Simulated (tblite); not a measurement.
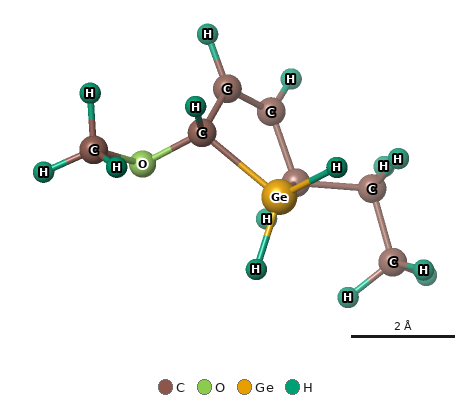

Fig. 1: The starting structure (ball-and-stick view, seen at a tilt). Sticks mark near contacts. Bond lengths as drawn: C–C 1.27 to 1.53 Å, C–Ge 1.95 to 1.97 Å, C–H 1.09 to 1.14 Å, C–O 1.38 to 1.42 Å and Ge–H 1.52 to 1.53 Å.

## Run report: C7H14GeO, geometry relaxation (part 1 of 2)

The run: geometry relaxation of C7H14GeO. Method and program: GFN2-xTB geometry optimisation, gas phase (tblite 0.8.0).

It belongs to a series of runs on one base structure; here: constitutional isomer.

## Input file
```
{"job": {"kind": "relax", "xc": "GFN2-xTB", "basis": "xTB"}, "charge": 0, "multiplicity": 1}
C     -3.218300    -0.656600    -0.101600
C     -2.407000     0.603100    -0.173200
C     -1.018000     0.321500     0.406900
C     -0.149800     1.513100     0.371700
C      1.089400     1.410200     0.119700
C      1.673400     0.088100    -0.189200
O      2.172400    -0.452300     0.977300
C      3.515100    -0.802400     0.689200
Ge     0.029900    -0.815200    -0.780300
H     -4.259300    -0.387600     0.267800
H     -2.750500    -1.434800     0.546900
H     -3.317900    -1.107600    -1.120900
H     -2.229300     0.859200    -1.233000
H     -2.893200     1.455200     0.316100
H     -1.121700    -0.120200     1.413700
H     -0.623600     2.517900     0.624800
H      1.772400     2.316900     0.096500
H      2.423000     0.095800    -0.994500
H      4.035300    -1.254500     1.535000
H      3.480300    -1.455200    -0.212100
H      4.030600     0.124200     0.353200
H     -0.245100    -0.506900    -2.253500
H      0.007300    -2.285000    -0.377500
```

The first line tells a small driver script what to run in tblite; the rest is the geometry in Å.

Run on 1 CPU thread, shared host.

Command:
```bash
OMP_NUM_THREADS=1 python <driver script> task.json out
```

## The program's output
```
step      E/eV     max force
  0    -762.72895    4.988
  1    -762.98932    4.022
  2    -763.17921    0.848
  3    -763.23517    0.734
  4    -763.29457    0.991
  5    -763.36508    0.713
  6    -763.40712    0.471
  7    -763.44569    0.465
  8    -763.47633    0.448
  9    -763.50121    0.361
 10    -763.51897    0.260
 11    -763.53227    0.266
 12    -763.54284    0.282
 13    -763.55243    0.224
 14    -763.56026    0.168
 15    -763.56597    0.161
 16    -763.57039    0.156
 17    -763.57419    0.137
 18    -763.57750    0.122
 19    -763.58047    0.135
 20    -763.58336    0.136
 21    -763.58643    0.131
 22    -763.58989    0.140
 23    -763.59373    0.132
 24    -763.59768    0.153
 25    -763.60141    0.137
 26    -763.60489    0.134
 27    -763.60841    0.135
 28    -763.61262    0.163
 29    -763.61801    0.183
 30    -763.62421    0.171
 31    -763.63005    0.150
 32    -763.63485    0.142
 33    -763.63934    0.148
 34    -763.64366    0.131
 35    -763.64720    0.110
 36    -763.64979    0.085
 37    -763.65183    0.128
 38    -763.65366    0.119
 39    -763.65488    0.129
 40    -763.65712    0.106
 41    -763.65919    0.082
 42    -763.66097    0.089
 43    -763.66269    0.095
 44    -763.66434    0.107
 45    -763.66614    0.116
 46    -763.66828    0.119
 47    -763.67060    0.115
 48    -763.67283    0.099
 49    -763.67490    0.090
 50    -763.67682    0.092
 51    -763.67828    0.121
 52    -763.68004    0.103
 53    -763.68156    0.056
 54    -763.68238    0.052
 55    -763.68315    0.087
 56    -763.68389    0.091
 57    -763.68462    0.065
 58    -763.68517    0.045
 59    -763.68562    0.041
 60    -763.68601    0.055
 61    -763.68636    0.058
 62    -763.68667    0.049
 63    -763.68698    0.038
 64    -763.68729    0.034
 65    -763.68757    0.032
 66    -763.68779    0.028
 67    -763.68796    0.022
 68    -763.68812    0.024
 69    -763.68828    0.034
 70    -763.68846    0.034
 71    -763.68863    0.027
 72    -763.68881    0.031
 73    -763.68902    0.033
 74    -763.68929    0.047
 75    -763.68971    0.047
 76    -763.69016    0.044
 77    -763.69059    0.042
 78    -763.69094    0.047
 79    -763.69127    0.045
 80    -763.69162    0.036
 81    -763.69198    0.034
 82    -763.69232    0.036
 83    -763.69265    0.041
 84    -763.69301    0.047
 85    -763.69344    0.048
 86    -763.69391    0.044
 87    -763.69434    0.044
 88    -763.69478    0.047
 89    -763.69533    0.050
 90    -763.69609    0.065
 91    -763.69703    0.099
 92    -763.69807    0.097
 93    -763.69970    0.100
 94    -763.70142    0.127
 95    -763.70279    0.117
 96    -763.70577    0.097
 97    -763.70796    0.092
 98    -763.70903    0.214
 99    -763.71253    0.105
100    -763.71579    0.111
101    -763.72351    0.185
102    -763.72789    0.172
103    -763.73163    0.226
104    -763.73532    0.128
105    -763.73781    0.125
106    -763.74236    0.209
107    -763.74707    0.176
108    -763.75437    0.156
109    -763.75960    0.127
110    -763.76279    0.133
111    -763.76396    0.221
112    -763.76666    0.109
113    -763.76811    0.074
114    -763.76962    0.064
115    -763.77093    0.086
116    -763.77281    0.100
117    -763.77493    0.115
118    -763.77709    0.099
119    -763.77921    0.079
120    -763.78143    0.090
121    -763.78328    0.077
122    -763.78486    0.086
123    -763.78623    0.073
124    -763.78806    0.070
125    -763.78942    0.076
126    -763.79145    0.088
127    -763.79300    0.093
128    -763.79474    0.093
129    -763.79691    0.104
130    -763.79977    0.102
131    -763.80253    0.110
132    -763.80458    0.112
133    -763.80595    0.088
134    -763.80715    0.077
135    -763.80824    0.065
136    -763.80897    0.066
137    -763.80979    0.057
138    -763.81060    0.064
139    -763.81144    0.075
140    -763.81218    0.067
141    -763.81281    0.053
142    -763.81330    0.047
143    -763.81363    0.038
144    -763.81383    0.025
145    -763.81396    0.034
146    -763.81409    0.025
147    -763.81423    0.031
148    -763.81441    0.030
149    -763.81460    0.023
150    -763.81479    0.028
151    -763.81497    0.030
152    -763.81518    0.038
153    -763.81541    0.032
154    -763.81564    0.032
155    -763.81583    0.030
156    -763.81601    0.027
157    -763.81620    0.030
158    -763.81639    0.035
159    -763.81653    0.022
160    -763.81661    0.017
161    -763.81668    0.018
162    -763.81675    0.017
163    -763.81682    0.017
164    -763.81689    0.017
165    -763.81696    0.017
166    -763.81704    0.016
167    -763.81711    0.019
168    -763.81718    0.018
169    -763.81724    0.017
170    -763.81730    0.015
171    -763.81735    0.013
172    -763.81740    0.011
173    -763.81745    0.015
174    -763.81751    0.018
175    -763.81757    0.018
176    -763.81762    0.016
177    -763.81767    0.013
178    -763.81772    0.014
179    -763.81777    0.014
180    -763.81781    0.013
181    -763.81783    0.010
182    -763.81785    0.010
```

## Trajectory as extended XYZ (Å, eV, eV/Å), 10 of the 183 frames kept, from step=0 to step=182
```
23
Properties=species:S:1:pos:R:3:forces:R:3 step=0 energy=-762.72895
C    -3.2183   -0.6566   -0.1016   -1.6810  -0.7990  -0.1880
C    -2.4070    0.6031   -0.1732    0.8610   0.3490  -0.2750
C    -1.0180    0.3215    0.4069   -0.9090  -0.1190  -0.1130
C    -0.1498    1.5131    0.3717   -3.8600   2.3000   1.6820
C     1.0894    1.4102    0.1197    4.3960   2.0570  -1.1500
C     1.6734    0.0881   -0.1892   -0.7520   0.2690  -1.3070
O     2.1724   -0.4523    0.9773    1.5620  -1.0000   0.7200
C     3.5151   -0.8024    0.6892   -0.0020   0.2790  -0.5070
Ge    0.0299   -0.8152   -0.7803    0.0060  -1.3500  -0.1330
H    -4.2593   -0.3876    0.2678    1.1590  -0.7520  -0.3750
H    -2.7505   -1.4348    0.5469   -0.5430   0.7080  -0.3250
H    -3.3179   -1.1076   -1.1209   -0.0340   0.2520   0.8530
H    -2.2293    0.8592   -1.2330   -0.3070   0.2520   0.3370
H    -2.8932    1.4552    0.3161    0.0960  -0.1840   0.0190
H    -1.1217   -0.1202    1.4137    0.1410   0.3790  -0.2220
H    -0.6236    2.5179    0.6248    0.5590  -1.2530  -0.2570
H     1.7724    2.3169    0.0965   -0.7410  -1.0880   0.1030
H     2.4230    0.0958   -0.9945   -0.0690   0.5060   0.2450
H     4.0353   -1.2545    1.5350   -0.3370   0.0200  -0.1130
H     3.4803   -1.4552   -0.2121    0.4110  -0.2260   0.6650
H     4.0306    0.1242    0.3532    0.1730  -0.3850   0.4410
H    -0.2451   -0.5069   -2.2535   -0.0830  -0.2420   0.2540
H     0.0073   -2.2850   -0.3775   -0.0450   0.0270  -0.3520
23
Properties=species:S:1:pos:R:3:forces:R:3 step=20 energy=-763.58336
C    -3.3078   -0.6577   -0.1282   -0.0050   0.0550  -0.0040
C    -2.4710    0.6231   -0.1744    0.0750   0.0220   0.0470
C    -1.0600    0.3605    0.3497    0.0200  -0.0690  -0.0780
C    -0.1788    1.5744    0.3858   -0.0890  -0.0110   0.0380
C     1.1091    1.4900    0.0888    0.0470   0.0230  -0.0430
C     1.6982    0.1625   -0.3030    0.0000   0.0150  -0.0080
O     2.3014   -0.4510    0.8433   -0.0200  -0.0190  -0.0020
C     3.6371   -0.8356    0.6785   -0.0060  -0.0220   0.0280
Ge    0.0400   -0.8745   -0.7749    0.0220   0.0480   0.0250
H    -4.3272   -0.4464    0.1831   -0.0570  -0.0120  -0.0830
H    -2.8825   -1.3641    0.5839   -0.0290   0.0260  -0.0060
H    -3.3333   -1.1343   -1.1055    0.0180  -0.0480   0.0330
H    -2.4133    0.9935   -1.2030   -0.0150   0.0120   0.1040
H    -2.9423    1.4021    0.4322    0.0190  -0.0120   0.0110
H    -1.1497   -0.0206    1.3767    0.0640   0.0080  -0.1200
H    -0.6261    2.5126    0.6864   -0.0110  -0.0010   0.0170
H     1.7641    2.3468    0.1610    0.0330  -0.0300  -0.0210
H     2.4465    0.2830   -1.0923   -0.0340   0.0260   0.0130
H     3.9493   -1.2761    1.6222   -0.0120  -0.0310   0.0950
H     3.7499   -1.5884   -0.1108   -0.0140   0.0200  -0.0760
H     4.2903    0.0177    0.4597   -0.0480   0.0380  -0.0600
H    -0.3641   -0.7483   -2.2318    0.0180  -0.0160   0.0390
H     0.0653   -2.3423   -0.4442    0.0250  -0.0220   0.0520
23
Properties=species:S:1:pos:R:3:forces:R:3 step=40 energy=-763.65712
C    -3.3252   -0.6229   -0.1437   -0.0140  -0.0140  -0.0180
C    -2.4738    0.6379   -0.0820    0.0370  -0.0240   0.0120
C    -1.0326    0.3305    0.3053    0.0560  -0.0040   0.0280
C    -0.1745    1.5599    0.3756    0.0170  -0.0020  -0.0310
C     1.1093    1.5088    0.0500    0.0020  -0.0370   0.0990
C     1.7012    0.1897   -0.3600   -0.0850   0.0170  -0.0570
O     2.2443   -0.4739    0.7924    0.0150   0.0730  -0.0510
C     3.5886   -0.8323    0.6663    0.0380  -0.0030   0.0060
Ge    0.0748   -0.8913   -0.8316   -0.0190   0.0120   0.0090
H    -4.3818   -0.3673   -0.1895    0.0030  -0.0270  -0.0450
H    -3.1598   -1.2429    0.7368   -0.0100   0.0590  -0.0010
H    -3.0710   -1.2121   -1.0245    0.0390  -0.0060   0.0170
H    -2.4903    1.1449   -1.0496   -0.0440  -0.0010   0.0100
H    -2.8931    1.3183    0.6658   -0.0200   0.0290  -0.0420
H    -1.0489   -0.1149    1.3070    0.0240  -0.0200   0.0300
H    -0.6419    2.4786    0.7088    0.0300  -0.0370  -0.0060
H     1.7638    2.3650    0.1447   -0.0280  -0.0360  -0.0560
H     2.4793    0.3277   -1.1165   -0.0390  -0.0290   0.0280
H     3.8812   -1.2756    1.6149    0.0220  -0.0340   0.0650
H     3.7408   -1.5664   -0.1346   -0.0210  -0.0300  -0.0340
H     4.2211    0.0394    0.4646    0.0310   0.0480   0.0160
H    -0.3115   -0.9715   -2.2990   -0.0230   0.0590   0.0440
H     0.1953   -2.3024   -0.3181   -0.0100   0.0060  -0.0230
23
Properties=species:S:1:pos:R:3:forces:R:3 step=61 energy=-763.68636
C    -3.2992   -0.6326   -0.1540   -0.0050   0.0000   0.0040
C    -2.4595    0.6328   -0.0624   -0.0020  -0.0030   0.0040
C    -1.0300    0.3232    0.3714   -0.0030  -0.0160  -0.0100
C    -0.1656    1.5481    0.4042   -0.0040   0.0070   0.0100
C     1.1043    1.4954    0.0303    0.0080   0.0050   0.0040
C     1.6871    0.1713   -0.3688   -0.0100  -0.0210  -0.0030
O     2.2553   -0.4615    0.7886   -0.0020  -0.0120  -0.0050
C     3.6004   -0.8205    0.6595    0.0010  -0.0030   0.0070
Ge    0.0447   -0.8887   -0.7979   -0.0440  -0.0320  -0.0210
H    -4.3244   -0.4014   -0.4341    0.0020   0.0120  -0.0120
H    -3.3132   -1.1518    0.8024    0.0100   0.0090   0.0020
H    -2.8772   -1.3052   -0.9022    0.0020  -0.0020   0.0120
H    -2.4429    1.1334   -1.0344    0.0030  -0.0280   0.0010
H    -2.9118    1.3210    0.6582   -0.0170   0.0060  -0.0160
H    -1.0637   -0.1043    1.3799    0.0190   0.0010  -0.0020
H    -0.6201    2.4701    0.7395   -0.0010   0.0300   0.0070
H     1.7506    2.3599    0.0592    0.0260   0.0140   0.0170
H     2.4471    0.2817   -1.1454   -0.0030   0.0290   0.0040
H     3.8816   -1.2908    1.6010    0.0230   0.0010  -0.0040
H     3.7488   -1.5372   -0.1594    0.0100   0.0120   0.0060
H     4.2388    0.0553    0.4863   -0.0070  -0.0090   0.0010
H    -0.3952   -0.8354   -2.2466   -0.0110  -0.0040  -0.0090
H     0.1394   -2.3358   -0.3922    0.0060   0.0020   0.0050
```

The GFN2-xTB geometry optimisation behind this (23 atoms in its input) needed 3 s of wall time on one thread of Arm Neoverse N1, with a peak memory of 0.18 GiB. The machine was shared, so the time is rough.
